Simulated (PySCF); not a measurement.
# NMR shielding calculation, with input and output: C$_{2}$H$_{9}$ClF$_{2}$SSi$_{2}$

System: C$_{2}$H$_{9}$ClF$_{2}$SSi$_{2}$, SMILES FC(F)SC([SiH3])[SiH3].Cl.
Method: GIAO PBE0/pcSseg-1 NMR shielding, non-relativistic, gas phase (PySCF 2.14.0).

The geometry comes from this level: GFN2-xTB, proton held. Figures and captions count atoms from 1; the log counts them from 0 in places.

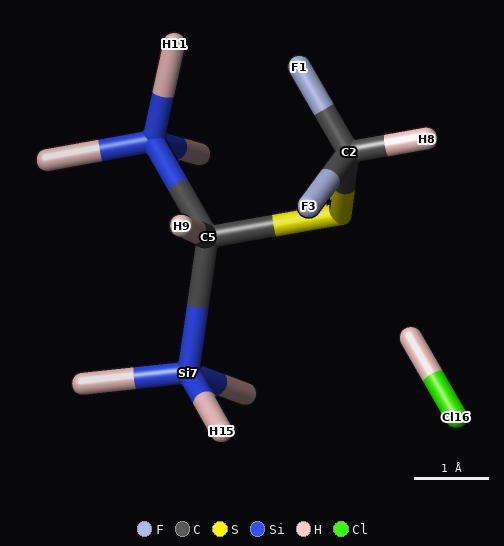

Figure 1. The input geometry (stick view, seen at a tilt; atoms are numbered from 1 in the order of the input). Bond lengths as drawn: Cl–H 1.32 Å, C–F 1.34 to 1.35 Å, C–H 1.09 to 1.10 Å, C–S 1.82 to 1.84 Å, C–Si 1.91 to 1.92 Å and H–Si 1.46 Å.

**Summary**

```csv
quantity,value
outcome,converged
total energy,−1717.766283 hartree
HOMO,−7.68 eV
LUMO,−0.61 eV
dipole moment,2.78 D
"isotropic shielding, F",282.8 to 287.7 ppm
"isotropic shielding, C",59.0 to 185.7 ppm
"isotropic shielding, S",424.1 ppm
"isotropic shielding, Si",409.0 to 415.7 ppm
"isotropic shielding, H",23.0 to 29.7 ppm
hardware,"1 CPU thread, shared host"
wall time,50 s
peak memory,0.97 GiB
```

**Input**
```
{"job": {"kind": "nmr", "xc": "PBE0", "basis": "pcSseg-1", "pop": false, "iso": false}, "charge": 0, "multiplicity": 1, "parts": [{"atoms": "0-14", "charge": 0, "multiplicity": 1}, {"atoms": "15-16", "charge": 0, "multiplicity": 1}]}
F      2.566160     0.837170     0.447550
C      2.314340    -0.484590     0.478830
F      1.992050    -0.774840     1.750950
S      0.975160    -0.934380    -0.674660
C     -0.435710    -0.003930     0.064370
Si    -0.698820     1.571890    -0.986030
Si    -1.912040    -1.209020     0.264400
H      3.219160    -1.037530     0.194260
H     -0.095990     0.271930     1.061200
H     -1.017670     1.134130    -2.342020
H      0.533460     2.355450    -0.971950
H     -1.807650     2.299760    -0.373520
H     -2.155630    -1.832790    -1.033460
H     -3.042750    -0.387140     0.694620
H     -1.555460    -2.197500     1.277080
Cl     0.837310    -4.137740     0.269760
H      0.859560    -2.884500    -0.144030
```

The first line tells a small driver script what to run in PySCF; the rest is the geometry in Å.

Launched with:
```bash
OMP_NUM_THREADS=1 python <driver script> task.json out
```

**Log**
```
coarse grid: 16424 points
cycle   1  E = -1717.6036477071  dE =  5.433e-01  |g| = 7.363e-01  |ddm| = 3.630e+00
cycle   2  E = -1717.5019630452  dE =  1.017e-01  |g| = 1.099e+00  |ddm| = 1.124e+00
cycle   3  E = -1717.7055038126  dE = -2.035e-01  |g| = 6.891e-02  |ddm| = 6.382e-01
cycle   4  E = -1717.7064072792  dE = -9.035e-04  |g| = 3.040e-02  |ddm| = 1.133e-01
cycle   5  E = -1717.7065976248  dE = -1.903e-04  |g| = 8.363e-03  |ddm| = 3.896e-02
cycle   6  E = -1717.7066124420  dE = -1.482e-05  |g| = 3.124e-03  |ddm| = 9.431e-03
cycle   7  E = -1717.7066148416  dE = -2.400e-06  |g| = 4.592e-04  |ddm| = 3.196e-03
final grid: 141320 points
cycle   8  E = -1717.7662695812  dE = -3.737e-05  |g| = 8.087e-03  |ddm| = 2.444e-02
cycle   9  E = -1717.7662579882  dE =  1.159e-05  |g| = 1.070e-02  |ddm| = 1.476e-02
cycle  10  E = -1717.7662828067  dE = -2.482e-05  |g| = 7.970e-04  |ddm| = 8.965e-03
cycle  11  E = -1717.7662829298  dE = -1.231e-07  |g| = 3.013e-04  |ddm| = 1.115e-03
cycle  12  E = -1717.7662829526  dE = -2.281e-08  |g| = 7.785e-05  |ddm| = 3.513e-04
cycle  13  E = -1717.7662829540  dE = -1.364e-09  |g| = 1.917e-05  |ddm| = 8.658e-05
cycle  14  E = -1717.7662829541  dE = -9.368e-11  |g| = 5.972e-06  |ddm| = 2.631e-05
```

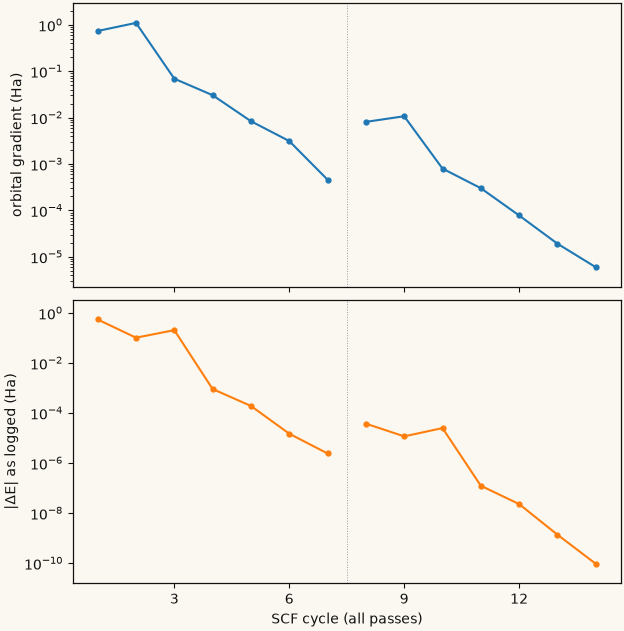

Figure 2. Convergence of the self-consistent field: orbital gradient and size of the energy change against the SCF cycle. The dotted line marks the change from a coarse to the final integration grid. The first 7 cycles use a coarse grid, the final grid takes over at cycle 8, and the field converges after 14 cycles in all.

```
converged SCF energy = -1717.7662829541

GIAO shielding tensors (ppm)
atom      isotropic    diamagn.    paramagn.     s11        s22        s33       span
  0 F      282.785     475.745    -192.960    166.226    308.326    373.805    207.579
  1 C       58.987     239.334    -180.347     25.100     68.064     83.797     58.696
  2 F      287.669     475.293    -187.623    170.225    308.677    384.106    213.881
  3 S      424.081    1058.019    -633.939    256.510    365.186    650.546    394.036
  4 C      185.719     260.414     -74.695    170.859    175.261    211.037     40.179
  5 Si     408.982     880.061    -471.080    370.643    396.315    459.986     89.343
  6 Si     415.739     879.790    -464.052    388.465    404.855    453.896     65.432
  7 H       24.670      26.755      -2.085     21.439     23.310     29.260      7.822
  8 H       29.691      34.250      -4.559     24.686     29.356     35.031     10.344
  9 H       27.706      29.340      -1.634     24.215     26.115     32.788      8.573
 10 H       27.481      29.143      -1.662     22.829     27.270     32.344      9.515
 11 H       27.419      29.375      -1.956     23.247     25.153     33.858     10.611
 12 H       27.720      29.083      -1.362     24.968     25.674     32.519      7.551
 13 H       27.523      28.966      -1.443     23.312     25.545     33.712     10.400
 14 H       27.077      28.751      -1.674     22.905     26.733     31.593      8.687
 15 Cl     871.238    1148.005    -276.767    720.155    753.064   1140.496    420.341
 16 H       22.997      25.436      -2.439      9.200      9.616     50.174     40.974
```

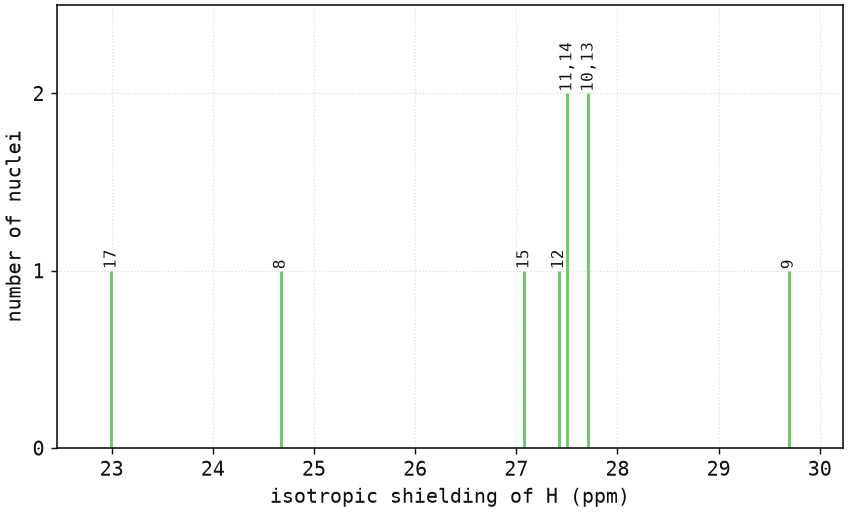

Figure 3. Isotropic shieldings of the hydrogen nuclei in this fixed geometry, labelled by atom number; shielding grows to the right, so chemical shift grows to the left. The least shielded is H17 (23.0 ppm), the most shielded H9 (29.7 ppm).

Hardware: one thread of Intel Xeon Platinum 8259CL. The machine was shared with other jobs.
